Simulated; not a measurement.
# Y3Be: structure types compared, part 4 of 4

Aim: relax 2 candidate structures of Y3Be by the same steps and rank them by energy.

DFT PBE, scalar-relativistic, plane waves, PAW.

## (9) Full relaxation (candidate B)

The input, input.yaml:

```yaml
crystal:
  lattice:
    - [4.6960800055, 0.0, 0.0]
    - [0.0, 4.6960800055, 0.0]
    - [0.0, 0.0, 4.6960800055]
  atoms:
    - { symbol: "Y", position: [0.0, 0.5, 0.5] }
    - { symbol: "Y", position: [0.5, 0.0, 0.5] }
    - { symbol: "Y", position: [0.5, 0.5, 0.0] }
    - { symbol: Be, position: [0.0, 0.0, 0.0] }
basis:
  ecutwfc: 420
kpoints:
  mp_grid: { grid: [10, 10, 10] }
hamiltonian:
  xc: pbe
scf:
  occupations: { method: gaussian, width: 0.1 }
output:
  forces: true
  stress: true
  eigenvalues: true
relax:
  adjacent_minimum: "off"
  f_tol: 0.01
  max_steps: 80
  cell: { stress_tol: 0.05 }
```

Started as:

```bash
dft run input.yaml --threads 1 --pin off --max-ram 2560MiB --backend cpu --events-out ev --progress --plain --runs-dir out
```

The program printed, shortened:

```text
Warning: RAYON_NUM_THREADS=1 ignored (pool sized by the plan → 1); use --threads N
[...]
Pseudopotentials: kind: paw
Pseudopotential: Y, paw, valence charge 11, recommended cutoff 420 eV (normal), Y.paw
Pseudopotential: Be, paw, valence charge 2, recommended cutoff 420 eV (normal), Be.paw
Functional definition: PBE
[...]
Crystal: 4 atoms, lattice volume = 103.563 Å³
[...]
  cell:  # Å, volume = 103.1802 Å³
    - [4.69028038815821, 1.2839532962581572e-34, -6.419766481290786e-35]
    - [1.2839532962581572e-34, 4.69028038815821, 0.0]
    - [-1.1234591342258874e-34, 0.0, 4.69028038815821]
  atoms:
    - { symbol: Y, position: [3.2040186012383084e-37, 0.5, 0.5] }
    - { symbol: Y, position: [0.5, 5.206530227012256e-37, 0.5] }
    - { symbol: Y, position: [0.5, 0.5, 5.073029451960647e-37] }
    - { symbol: Be, position: [1.174806820454045e-36, 9.345054253611721e-38, -1.3350077505159602e-37] }
```

It took 21 s on 1 thread of Arm Neoverse V1, shared host; peak memory 0.4 GiB.

Relaxation path:

| step | energy from step 1 (eV/cell) | largest force component (eV/Å) | pressure (GPa) | volume (Å³) |
| --- | --- | --- | --- | --- |
| 1 | 0.0000 | 0.0000 | -0.11 | 103.56 |
| 2 | -0.0001 | 0.0000 | 0.05 | 103.18 |
| 3 | -0.0001 | 0.0000 | 0.05 | 103.18 |

Step 1 is the start. Step 3 repeats the geometry before it on a plane-wave basis chosen anew for that cell, so its energy need not be comparable with the rows above.

|  | before | after | change |
| --- | --- | --- | --- |
| a (Å) | 4.696 | 4.690 | -0.1 % |
| b (Å) | 4.696 | 4.690 | -0.1 % |
| c (Å) | 4.696 | 4.690 | -0.1 % |
| volume (Å³/atom) | 25.89 | 25.80 | -0.4 % |
| shortest distance (Å) | 3.321 | 3.317 | -0.1 % |
| space group (0.01 Å) | Pm-3m | Pm-3m | same |

Forces and stress were held to the start's 48 operations: a distortion of lower symmetry was not tested.

## (10) A run with other settings

input.yaml, as its differences from that of step 9:

```diff
@@ -18,6 +18,7 @@
   occupations: { method: gaussian, width: 0.1 }
+  max_iter: 60
 output:
   forces: true
+  eigenvalues: true
   stress: true
-  eigenvalues: true
 relax:
@@ -27 +28,4 @@
   cell: { stress_tol: 0.05 }
+magnetization:
+  spin_polarized: true
+  initial_magnetization: 1
```

Started as:

```bash
dft run input.yaml --threads 1 --pin off --max-ram 2560MiB --backend cpu --events-out ev --progress --plain --runs-dir out
```

The program printed, shortened:

```text
Warning: RAYON_NUM_THREADS=1 ignored (pool sized by the plan → 1); use --threads N
[...]
Pseudopotentials: kind: paw
Pseudopotential: Y, paw, valence charge 11, recommended cutoff 420 eV (normal), Y.paw
Pseudopotential: Be, paw, valence charge 2, recommended cutoff 420 eV (normal), Be.paw
Functional definition: PBE
[...]
Crystal: 4 atoms, lattice volume = 103.563 Å³
Basis set: ecut = 420 eV, 2007 PW (Γ), exchange–correlation on 64×64×64 points (8 copies of the dense FFT grid, shifted against one another)
[...]
WARN: the starting moments were not kept: the SCF closed with an absolute magnetisation of 6.1e-4 μB, where they sum to 1 μB in size (4 sites). That is at most 0.1 of that sum. Measured as dr2_m measures the in/out step, that magnetisation stands 1.3e-8 eV from none, at or under the [...]
  F+E_penalty+E_count = -11637.70450188 eV   max|allowed force component| = 8.698e-30 eV/Å   (the final SCF, on the basis selected at the relaxed cell)
  cell:  # Å, volume = 103.1802 Å³
    - [4.690280025078446, -3.209883240645393e-35, 3.209883240645393e-35]
    - [-3.209883240645393e-35, 4.690280025078446, -1.6049416203226965e-35]
    - [3.209883240645393e-35, -1.6049416203226965e-35, 4.690280025078446]
  atoms:
    - { symbol: Y, position: [4.272024801651073e-37, 0.5, 0.5] }
    - { symbol: Y, position: [0.5, 3.0705178261867128e-37, 0.5] }
    - { symbol: Y, position: [0.5, 0.5, 5.0730294519606505e-37] }
    - { symbol: Be, position: [1.281607440495322e-36, -1.2015069754643644e-37, -1.3350077505159604e-37] }
```

Wall time 65 s (1 thread of Arm Neoverse V1, shared host); peak memory 0.48 GiB.

## (11) Checking the result

This run ends as converged, with warnings (seeded moment not kept). Its log warns: «the starting moments were not kept: the SCF closed with an absolute magnetisation of 6.1e-4 μB, where they sum to 1 μB in size (4 sites) ...»

In the input, magnetization.spin_polarized is true; magnetization.initial_magnetization is 1. The risk: unrealistic starting moment. The run ends with a total moment of 0.00 μB. Here it did no harm, as the sound run's energy shows (within 1 meV an atom).

To undo it: delete magnetization.spin_polarized and magnetization.initial_magnetization (the default then holds).

| run | ending | energy change | pressure (GPa) | gap (eV) | force (eV/Å) | cycles | time |
| --- | --- | --- | --- | --- | --- | --- | --- |
| step 9 | converged | 0 | 0.0 | 0.00 | 0.00 | - | 21 s |
| altered | converged | 0.0 meV/atom | 0.0 | 0.00 | 0.00 | - | 65 s |

With the changed spin polarisation the energy stays within 0.5 meV/atom: no moment survives, so both runs end on the same non-magnetic state.

## (12) Ranking

What follows sums up all 4 parts.

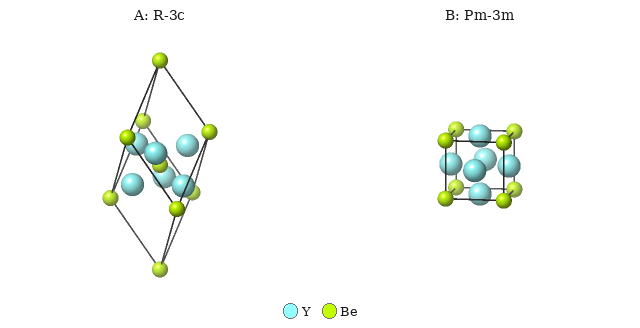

The relaxed structures, one cell each, at one scale.

Formation energies count from the elements, computed with the same settings in runs not shown here.

```
candidate                               start  space group at the end  atoms  volume (Å³/atom)  energy above the lowest (meV/atom)  gap on the mesh (eV)  formation energy (eV/atom)
        A           AlF3 type (R-3c, No. 167)                    R-3c      8             28.98                                 0.0                  0.00                      +0.266
        B  Cu3Au (L1_2) type (Pm-3m, No. 221)                   Pm-3m      4             25.80                                 5.4                  0.00                      +0.271
```

The lowest is A, in R-3c; B follows 5 meV/atom higher. Other structures, not tried here, may lie lower. The lowest formation energy here, +0.27 eV/atom, is positive, so the elements lie lower than the structures tried; another structure of the compound can lie lower.
